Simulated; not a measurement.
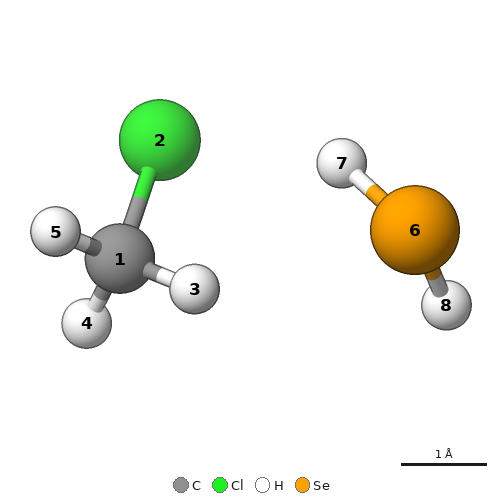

Source: calculation with the program.

Atoms carry their numbers in the input. Geometry: a pair of rigid molecules at a changed separation.

What are the angles Cl2–C1–H3, Cl2–C1–H4, Cl2–C1–H5, H3–C1–H4, H3–C1–H5, H4–C1–H5, H7–Se6–H8?

```json
{"angle": "Cl2–C1–H3", "degrees": "108.3"}
{"angle": "Cl2–C1–H4", "degrees": "108.4"}
{"angle": "Cl2–C1–H5", "degrees": "108.4"}
{"angle": "H3–C1–H4", "degrees": "110.7"}
{"angle": "H3–C1–H5", "degrees": "110.6"}
{"angle": "H4–C1–H5", "degrees": "110.5"}
{"angle": "H7–Se6–H8", "degrees": "91.2"}
```

The PBE-D4/def2-TZVPPD run behind this (8 atoms in its input) took 2 s (wall time) on 4 threads of Arm Neoverse V1. The host was shared with other jobs. The program was a development build.
